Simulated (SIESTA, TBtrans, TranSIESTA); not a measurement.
# Transport through K chain with two Al atoms in line

How does K chain with two Al atoms in line carry current as the voltage rises? The current runs along the third cell vector; the first and last atoms are layers of the leads.

Calculated with SIESTA 5.4.2, TranSIESTA 5.4.2 and TBtrans 5.4.2; PBEsol, numerical atomic orbitals (DZP), PseudoDojo norm-conserving files converted to PSML; Green functions with half-infinite leads, in the first sound run; inputs show where later runs differ.

### Step 1. The starting structure

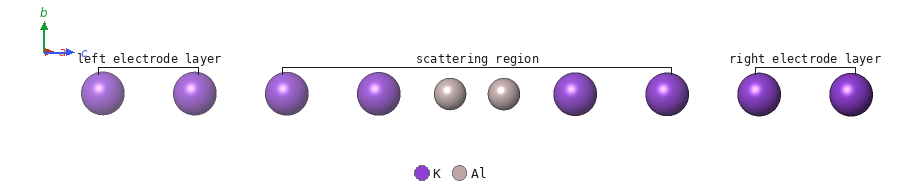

The starting structure, seen from the side, with the c axis across the page (potassium purple, aluminium light grey).

The cell holds 10 atoms: 8 K and 2 Al. Its edges and angles: a = 9.000 Å, b = 9.000 Å, c = 37.458 Å, α = 90.0°, β = 90.0°, γ = 90.0°. Regions: left electrode layer, 2 atoms (2 K); scattering region, 6 atoms (4 K and 2 Al); right electrode layer, 2 atoms (2 K). Vacuum lies along a and b. The structure's axis is c.

Structure file:

```cif
data_structure
_symmetry_space_group_name_H-M 'P 1'
_symmetry_Int_Tables_number 1
_cell_length_a 9.0000
_cell_length_b 9.0000
_cell_length_c 37.4578
_cell_angle_alpha 90.000
_cell_angle_beta 90.000
_cell_angle_gamma 90.000
_cell_volume 3034.08
loop_
_atom_site_label
_atom_site_type_symbol
_atom_site_fract_x
_atom_site_fract_y
_atom_site_fract_z
_atom_site_occupancy
K1 K 0.50000 0.50000 0.05473 1
K2 K 0.50000 0.50000 0.16418 1
K3 K 0.50000 0.50000 0.27364 1
K4 K 0.50000 0.50000 0.38310 1
Al5 Al 0.50000 0.50000 0.46796 1
Al6 Al 0.50000 0.50000 0.53204 1
K7 K 0.50000 0.50000 0.61690 1
K8 K 0.50000 0.50000 0.72636 1
K9 K 0.50000 0.50000 0.83582 1
K10 K 0.50000 0.50000 0.94527 1
```

### Step 2. One principal layer of the lead

First the electrode alone: a periodic run of one principal layer, saved for the self-energies. Its Fermi level is the reference for all that follows.

Contents of ELEC.fdf:

```
SystemLabel ELEC
NumberOfAtoms 2
NumberOfSpecies 2
%block ChemicalSpeciesLabel
  1 19 K
  2 13 Al
%endblock ChemicalSpeciesLabel
LatticeConstant 1.0 Ang
%block LatticeVectors
  9.000000 0.000000 0.000000
  0.000000 9.000000 0.000000
  0.000000 0.000000 8.200000
%endblock LatticeVectors
AtomicCoordinatesFormat Ang
%block AtomicCoordinatesAndAtomicSpecies
  4.500000 4.500000 2.050000 1
  4.500000 4.500000 6.150000 1
%endblock AtomicCoordinatesAndAtomicSpecies
XC.Functional GGA
XC.Authors PBEsol
PAO.BasisSize DZP
PAO.EnergyShift 0.01 Ry
PAO.SplitNorm 0.15
Mesh.Cutoff 300 Ry
ElectronicTemperature 300 K
Spin non-polarized
MaxSCFIterations 200
SCF.MustConverge true
SCF.DM.Tolerance 0.0001
SCF.H.Tolerance 0.001 eV
SCF.Mixer.Method Pulay
SCF.Mixer.Weight 0.1
SCF.Mixer.History 10
WriteMullikenPop 1
%block kgrid.MonkhorstPack
  1 0 0 0.0
  0 1 0 0.0
  0 0 38 0.0
%endblock kgrid.MonkhorstPack
Diag.ParallelOverK true
TS.HS.Save true
TS.DE.Save true
```

The run is started by

```
$ OMP_NUM_THREADS=1 mpirun -n 4 siesta ELEC.fdf > main.lead.out
```

What it wrote:

```text
[set-up: chosen lines alone; mixer, timer, moment and ruler lines and repeats of a warning are left out throughout]
                           *  WELCOME TO SIESTA  *
reinit: Reading from file ELEC.fdf
reinit: System Label: ELEC
Semicore shell(s) with  8 electrons included in the valence for K
%block PAO.Basis                 # Define Basis set
# WARNING: This information might be incomplete!
K                     4                    # Species label, number of l-shells
 n=3   0   1                         # n, l, Nzeta
   3.483
   1.000
 n=4   0   2                         # n, l, Nzeta
  10.012      7.733
   1.000      1.000
 n=3   1   1                         # n, l, Nzeta
   4.057
   1.000
 n=4   1   1                         # n, l, Nzeta
  10.012
   1.000
Al                    2                    # Species label, number of l-shells
 n=3   0   2                         # n, l, Nzeta
   6.130      4.453
   1.000      1.000
 n=3   1   2 P   1                   # n, l, Nzeta, Polarization, NzetaPol
   7.921      5.848
   1.000      1.000
%endblock PAO.Basis
siesta: System type = bulk
initatomlists: Number of atoms, orbitals, and projectors:      2    18    36
redata: Spin configuration                          = none
redata: Mesh Cutoff                                 =   300.0000 Ry
redata: Max. number of SCF Iter                     =      200
Total number of electrons:    18.000000
siesta: k-grid: Number of k-points = 20
Attempting to read DM from file... Failed...
InitMesh: MESH = 96 x 96 x 90 = 829440
InitMesh: Mesh cutoff (required, used) =   300.000   314.456 Ry
[...]
iscf     Eharris(eV)        E_KS(eV)     FreeEng(eV)     dDmax    Ef(eV) dHmax(eV)
   scf:    1    -1630.843612    -1629.731362    -1629.734863  0.761966 -2.161479  1.591233
   scf:    2    -1629.752162    -1629.741829    -1629.745333  0.012418 -2.179477  1.386708
   scf:    3    -1629.802539    -1629.774843    -1629.778358  0.080083 -2.298549  0.032177
   scf:    4    -1629.774506    -1629.774726    -1629.778243  0.013932 -2.291589  0.137681
   scf:    5    -1629.775161    -1629.774964    -1629.778479  0.006247 -2.272289  0.001132
   scf:    6    -1629.774964    -1629.774964    -1629.778479  0.000079 -2.271906  0.001527
   scf:    7    -1629.774964    -1629.774964    -1629.778479  0.000060 -2.272168  0.000081
SCF Convergence by DM+H criterion
max |DM_out - DM_in|         :     0.0000601129
max |H_out - H_in|      (eV) :     0.0000810688
SCF cycle converged after 7 iterations
[...]
siesta: E_KS(eV) =            -1629.7750
[...]
Max    0.000000    constrained
[...]
siesta: Final energy (eV):
siesta:  Band Struct. =    -360.369834
siesta:       Kinetic =     559.094720
siesta:       Hartree =     897.946539
siesta:         Edftu =       0.000000
siesta:       Eso     =       0.000000
siesta:    Ext. field =       0.000000
siesta:         Exch. =    -315.729608
siesta:         Corr. =     -25.772257
siesta:     Bulk bias =       0.000000
siesta:   Exch.-corr. =    -341.501865
siesta:  Ion-electron =   -2399.420235
siesta:       Ion-ion =    -345.894122
siesta:       Ekinion =       0.000000
siesta: D3 dispersion =       0.000000
siesta:         Total =   -1629.774964
siesta:         Fermi =      -2.272168
[...]
WARNING: BASIS_ENTHALPY and BASIS_HARRIS_ENTHALPY files are deprecated. They will be removed in future releases.
[...]
Mulliken Atomic Populations:
Atom #   charge [q] valence [e]  Species
     1     0.000000    9.000000  K
     2    -0.000000    9.000000  K
--------------------
 Total     0.000000
[...]
Job completed
Job completed
```

Elapsed: 3.8 s, on 4 MPI ranks of Arm Neoverse V2, shared host; peak memory 0.8 GiB.

This step gave:

```yaml
free_energy: -1629.7785 eV
fermi_energy: -2.272 eV
orbitals: 18
largest_coupling_past_the_next_principal_layer: 0 eV
```

SIESTA lists orbital radii in bohr. The longest on the lead's atoms, 10.01 bohr, is 5.30 Å, so two such orbitals overlap up to 10.60 Å; the nearest atoms of layers two apart are 12.30 Å apart. The projectors of the pseudopotentials let the Hamiltonian reach a little farther than the overlap.

The open system couples each principal layer to its neighbours alone. The stored Hamiltonian has no element past the next layer.

### Step 3. The junction at zero bias, case first run

This step: PBEsol, numerical atomic orbitals (DZP), PseudoDojo norm-conserving files converted to PSML; open system by non-equilibrium Green functions (TranSIESTA 5.4.2).

The scattering region is made self-consistent with the leads attached; the density comes from a contour in the complex plane, and the charge is free to flow in or out.

Contents of DEV.fdf:

```
SystemLabel DEV
NumberOfAtoms 10
NumberOfSpecies 2
%block ChemicalSpeciesLabel
  1 19 K
  2 13 Al
%endblock ChemicalSpeciesLabel
LatticeConstant 1.0 Ang
%block LatticeVectors
  9.000000 0.000000 0.000000
  0.000000 9.000000 0.000000
  0.000000 0.000000 37.457800
%endblock LatticeVectors
AtomicCoordinatesFormat Ang
%block AtomicCoordinatesAndAtomicSpecies
  4.500000 4.500000 2.050000 1
  4.500000 4.500000 6.150000 1
  4.500000 4.500000 10.250000 1
  4.500000 4.500000 14.350000 1
  4.500000 4.500000 17.528900 2
  4.500000 4.500000 19.928900 2
  4.500000 4.500000 23.107800 1
  4.500000 4.500000 27.207800 1
  4.500000 4.500000 31.307800 1
  4.500000 4.500000 35.407800 1
%endblock AtomicCoordinatesAndAtomicSpecies
XC.Functional GGA
XC.Authors PBEsol
PAO.BasisSize DZP
PAO.EnergyShift 0.01 Ry
PAO.SplitNorm 0.15
Mesh.Cutoff 300 Ry
ElectronicTemperature 300 K
Spin non-polarized
MaxSCFIterations 200
SCF.MustConverge true
SCF.DM.Tolerance 0.002
SCF.H.Tolerance 0.03 eV
TS.SCF.DM.Tolerance 0.0001
TS.SCF.H.Tolerance 2.205e-04 Ry
SCF.Mixer.Method Pulay
SCF.Mixer.Weight 0.1
SCF.Mixer.History 10
WriteMullikenPop 1
%block kgrid.MonkhorstPack
  1 0 0 0.0
  0 1 0 0.0
  0 0 5 0.0
%endblock kgrid.MonkhorstPack
%block TS.Elecs
  Left
  Right
%endblock TS.Elecs
%block TS.Elec.Left
  HS ELEC.TSHS
  DM-init bulk
  chemical-potential Left
  semi-inf-direction -A3
  electrode-position 1
  bulk true
  Eta 0.0001 eV
  Out-of-core true
  tbt.Out-of-core false
%endblock TS.Elec.Left
%block TS.Elec.Right
  HS ELEC.TSHS
  DM-init bulk
  chemical-potential Right
  semi-inf-direction +A3
  electrode-position end -1
  bulk true
  Eta 0.0001 eV
  Out-of-core true
  tbt.Out-of-core false
%endblock TS.Elec.Right
%block TS.ChemPots
  Left
  Right
%endblock TS.ChemPots
%block TS.ChemPot.Left
  mu V/2
  contour.eq
    begin
      C-Left
      T-Left
    end
%endblock TS.ChemPot.Left
%block TS.Contour.C-Left
  part circle
  from -60.0 eV + V/2 to -10 kT + V/2
  points 40
  method g-legendre
%endblock TS.Contour.C-Left
%block TS.Contour.T-Left
  part tail
  from prev to inf
  points 10
  method g-fermi
%endblock TS.Contour.T-Left
%block TS.ChemPot.Right
  mu -V/2
  contour.eq
    begin
      C-Right
      T-Right
    end
%endblock TS.ChemPot.Right
%block TS.Contour.C-Right
  part circle
  from -60.0 eV - V/2 to -10 kT - V/2
  points 40
  method g-legendre
%endblock TS.Contour.C-Right
%block TS.Contour.T-Right
  part tail
  from prev to inf
  points 10
  method g-fermi
%endblock TS.Contour.T-Right
TS.Elecs.Neglect.Principal true
TS.Contours.Eq.Pole 2.5 eV
%block TS.Contours.nEq
  neq
%endblock TS.Contours.nEq
%block TS.Contour.nEq.neq
  part line
  from -|V|/2 - 5 kT to |V|/2 + 5 kT
  delta 0.02 eV
  method mid-rule
%endblock TS.Contour.nEq.neq
SaveElectrostaticPotential true
DM.UseSaveDM true
SolutionMethod transiesta
TS.Voltage 0 eV
TS.SCF.dQ.Converge false
TS.Contours.nEq.Eta 0.005 eV
```

The run is started by

```
$ OMP_NUM_THREADS=1 mpirun -n 4 siesta DEV.fdf > main.scf0.out
```

What it wrote:

```text
[set-up: chosen lines alone; mixer, timer, moment and ruler lines and repeats of a warning are left out throughout]
                           *  WELCOME TO SIESTA  *
reinit: Reading from file DEV.fdf
reinit: System Label: DEV
Semicore shell(s) with  8 electrons included in the valence for K
# WARNING: This information might be incomplete!
siesta: System type = bulk
initatomlists: Number of atoms, orbitals, and projectors:     10    98   180
redata: Spin configuration                          = none
redata: Mesh Cutoff                                 =   300.0000 Ry
redata: Max. number of SCF Iter                     =      200
Total number of electrons:    78.000000
siesta: k-grid: Number of k-points = 3
ts: Voltage                                         =    0.0000 Volts
ts: Electronic temperature                          =  300.000000 K
ts: Solution method                                 =    BTD
ts:           >> Electrodes <<
ts: >> Left
ts:   Semi-infinite direction for electrode         = negative wrt. E3
ts:   Chemical shift                                =    0.000000 eV
ts:   Electronic temperature                        =  300.000000 K
ts:   Bulk H, S in electrode region                 =    T
ts: >> Right
ts:   Semi-infinite direction for electrode         = positive wrt. E3
ts:   Chemical shift                                =    0.000000 eV
ts:   Electronic temperature                        =  300.000000 K
ts:   Bulk H, S in electrode region                 =    T
ts:            >> Residual contour <<
ts:    Number of poles                              =   16
ts:          >> Equilibrium contour <<
 Left principal cell is perfect!
 Right principal cell is perfect!
Attempting to read DM, EDM from TSDE file... Failed...
Attempting to read DM from file... Failed...
transiesta: Initialization run using siesta
InitMesh: MESH = 96 x 96 x 400 = 3686400
InitMesh: Mesh cutoff (required, used) =   300.000   314.456 Ry
[...]
iscf     Eharris(eV)        E_KS(eV)     FreeEng(eV)     dDmax    Ef(eV) dHmax(eV)
   scf:    1    -6520.357330    -6599.595894    -6599.605484  1.138562 -2.530597 38.747229
   scf:    2    -6333.400782    -6568.575190    -6568.576660  0.998896 -0.843224 54.133602
   scf:    3    -6652.320211    -6638.850690    -6638.940617  0.559952 -2.006081  6.203076
   scf:    4    -6635.897917    -6638.788662    -6638.867687  0.167893 -2.293264  5.710887
   scf:    5    -6606.120696    -6630.302215    -6630.339643  0.267543 -2.039030 18.577854
   scf:    6    -6513.371611    -6608.699774    -6608.723236  0.577333 -2.643625 34.094069
   scf:    7    -6510.433205    -6614.461279    -6614.472281  0.616537 -1.809508 31.350238
   scf:    8    -6632.026903    -6623.778325    -6623.786385  0.125029 -1.919239 24.527020
   scf:    9    -6631.070647    -6639.019218    -6639.099397  0.309274 -2.322858  5.045327
   scf:   10    -6639.903303    -6639.598823    -6639.685065  0.040498 -2.245518  1.961189
   scf:   11    -6623.459224    -6633.776585    -6633.861264  0.188668 -2.633752 14.861640
   scf:   12    -6632.471978    -6638.809675    -6638.893164  0.243443 -2.370862  5.579434
   scf:   13    -6639.303364    -6639.730571    -6639.815791  0.072162 -2.349610  1.049986
   scf:   14    -6639.774677    -6639.765348    -6639.851023  0.012167 -2.333848  0.245922
   scf:   15    -6638.623355    -6639.373143    -6639.455650  0.049283 -2.399646  3.718310
   scf:   16    -6639.854962    -6639.656441    -6639.740642  0.025514 -2.362572  1.995333
   scf:   17    -6639.694211    -6639.675785    -6639.760224  0.002441 -2.365523  1.828645
   scf:   18    -6639.801663    -6639.757405    -6639.842862  0.011727 -2.367390  0.694743
   scf:   19    -6639.769764    -6639.764193    -6639.849738  0.001954 -2.365552  0.483756
   scf:   20    -6639.650814    -6639.739624    -6639.825670  0.018845 -2.340249  1.040271
   scf:   21    -6639.754168    -6639.769187    -6639.854882  0.014817 -2.354823  0.226214
   scf:   22    -6639.771002    -6639.770348    -6639.856095  0.001353 -2.354260  0.092086
   scf:   23    -6639.770486    -6639.770546    -6639.856328  0.001037 -2.353360  0.004881
SCF Convergence by DM+H criterion
max |DM_out - DM_in|         :     0.0010369176
max |H_out - H_in|      (eV) :     0.0048805829
SCF cycle converged after 23 iterations
[...]
*  WELCOME TO TRANSIESTA  *
[...]
transiesta: Initializing bulk DM in electrodes.
[...]
transiesta: Charge distribution, target =     78.00000
Total charge                  [Q]  :     78.04425
Device                        [D]  :     41.76129
Left                          [E1] :    17.72262
Left                 / device [C1] :     0.28017
Right                         [E2] :    17.72262
Right                / device [C2] :     0.28017
Other                         [O]  :      0.27738
Excess charge                [dQ]  :  4.42470E-02
ts-q:         D        E1        C1        E2        C2         dQ
[... further lines left out ...]
ts-q:    41.592    17.723     0.276    17.723     0.276 -0.134E+00
ts-scf:   22    -8218.542381    -8218.705608    -8218.705608  0.007410 -2.353360  1.598332
ts-q:    41.621    17.723     0.276    17.723     0.276 -0.105E+00
ts-scf:   23    -8218.904974    -8218.802044    -8218.802044  0.005197 -2.353360  1.275590
ts-q:    41.702    17.723     0.276    17.723     0.276 -0.243E-01
ts-scf:   24    -8219.257463    -8219.039294    -8219.039294  0.014354 -2.353360  0.377309
ts-q:    41.968    17.723     0.276    17.723     0.276  0.242E+00
ts-scf:   25    -8219.481086    -8219.499897    -8219.499897  0.046812 -2.353360  2.581887
ts-q:    41.739    17.723     0.276    17.723     0.276  0.131E-01
ts-scf:   26    -8218.604594    -8219.134191    -8219.134191  0.040433 -2.353360  0.037218
ts-q:    41.739    17.723     0.276    17.723     0.276  0.131E-01
ts-scf:   27    -8219.134320    -8219.134256    -8219.134256  0.000247 -2.353360  0.037878
ts-q:    41.738    17.723     0.276    17.723     0.276  0.127E-01
ts-scf:   28    -8219.132125    -8219.133173    -8219.133173  0.000147 -2.353360  0.032854
ts-q:    41.735    17.723     0.276    17.723     0.276  0.894E-02
ts-scf:   29    -8219.115394    -8219.124184    -8219.124184  0.000884 -2.353360  0.008938
ts-q:    41.735    17.723     0.276    17.723     0.276  0.944E-02
ts-scf:   30    -8219.126344    -8219.125282    -8219.125282  0.000110 -2.353360  0.003172
ts-q:    41.736    17.723     0.276    17.723     0.276  0.103E-01
ts-scf:   31    -8219.129179    -8219.127262    -8219.127262  0.000185 -2.353360  0.006194
ts-q:    41.735    17.723     0.276    17.723     0.276  0.947E-02
ts-scf:   32    -8219.123263    -8219.125236    -8219.125236  0.000200 -2.353360  0.002900
ts-q:    41.736    17.723     0.276    17.723     0.276  0.974E-02
ts-scf:   33    -8219.126563    -8219.125909    -8219.125909  0.000065 -2.353360  0.000250
SCF Convergence by DM+H criterion
max |DM_out - DM_in|         :     0.0000653789
max |H_out - H_in|      (eV) :     0.0002495972
     Q(TS) - Q(dev)          :     0.0097449320
SCF cycle converged after 33 iterations
[...]
siesta: E_KS(eV) =            -6639.6897
[...]
Max    1.044183    constrained
[...]
Max    1.044183    constrained
[...]
transiesta: Charge distribution, target =     78.00000
Total charge                  [Q]  :     78.00974
Device                        [D]  :     41.73560
Left                          [E1] :    17.72262
Left                 / device [C1] :     0.27576
Right                         [E2] :    17.72262
Right                / device [C2] :     0.27576
Other                         [O]  :      0.27738
Excess charge                [dQ]  :  9.74493E-03
[...]
siesta: Final energy (eV):
siesta:  Band Struct. =   -1475.597886
siesta:       Kinetic =    2277.113511
siesta:       Hartree =    3730.972475
siesta:         Edftu =       0.000000
siesta:       Eso     =       0.000000
siesta:    Ext. field =       0.000000
siesta:         Exch. =   -1309.297467
siesta:         Corr. =    -109.893487
siesta:     Bulk bias =       0.000000
siesta:   Exch.-corr. =   -1419.190954
siesta:  Ion-electron =   -9899.392934
siesta:       Ion-ion =   -1329.191838
siesta:       Ekinion =       0.000000
siesta: D3 dispersion =       0.000000
siesta:         Total =   -6639.689739
ts:         E-dN  =       0.000000
ts:     Band Stru =    -752.114589
ts:       Kinetic =    1159.035756
ts:      Ion-elec =  -10360.751349
ts:         Total =   -8219.125909
siesta:         Fermi =      -2.353360
siesta: Atomic forces (eV/Ang):
siesta:      1   -0.000000    0.000000   -0.026066
siesta:      2   -0.000000   -0.000000   -0.004961
siesta:      3   -0.000000    0.000000   -0.011391
siesta:      4   -0.000000   -0.000000   -0.180228
siesta:      5    0.000000   -0.000000   -1.044183
siesta:      6   -0.000000    0.000000    1.044183
siesta:      7    0.000000    0.000000    0.180228
siesta:      8    0.000000    0.000000    0.011391
siesta:      9   -0.000000   -0.000000    0.004961
siesta:     10   -0.000000    0.000000    0.026066
siesta: ----------------------------------------
siesta:    Tot   -0.000000    0.000000   -0.000000
[...]
WARNING: BASIS_ENTHALPY and BASIS_HARRIS_ENTHALPY files are deprecated. They will be removed in future releases.
[...]
Mulliken Atomic Populations:
Atom #   charge [q] valence [e]  Species
     1     0.000344    8.999656  K
     2     0.000466    8.999534  K
     3    -0.060385    9.060385  K
     4     0.069907    8.930093  K
     5    -0.015204    3.015204  Al
     6    -0.015204    3.015204  Al
     7     0.069907    8.930093  K
     8    -0.060385    9.060385  K
     9     0.000466    8.999534  K
    10     0.000344    8.999656  K
--------------------
 Total    -0.009745
dhscf: Vacuum level (max, mean) =    0.734998    0.178240 eV
[...]
Job completed
Job completed
```

Elapsed: 62 s, on 4 MPI ranks; peak memory 1.3 GiB.

This step gave:

```
orbitals                         : 98
excess charge of the open region : 0.00974 e
```

The open region is not held to a fixed charge; it ends 0.0097 electron over neutrality, which is small. The largest force on an atom between the electrode layers and over 3 Å from them is 1.0 eV/Å, so this geometry lies well off its minimum at this level.

(Part 1 of 5 ends here.)

[Logs are printed without paths, hosts, clocks, repeated set-up lines and the standing remarks that a program may print on its own settings, such as how far it seeks lower states.]

[Hosts, paths, dates, database ids (printed as entryN), source tags and the programs' standing remarks are cut or masked in the printed files.]

[The hand estimate by Mott's formula is printed only where it lies within 25 % of the full integral.]
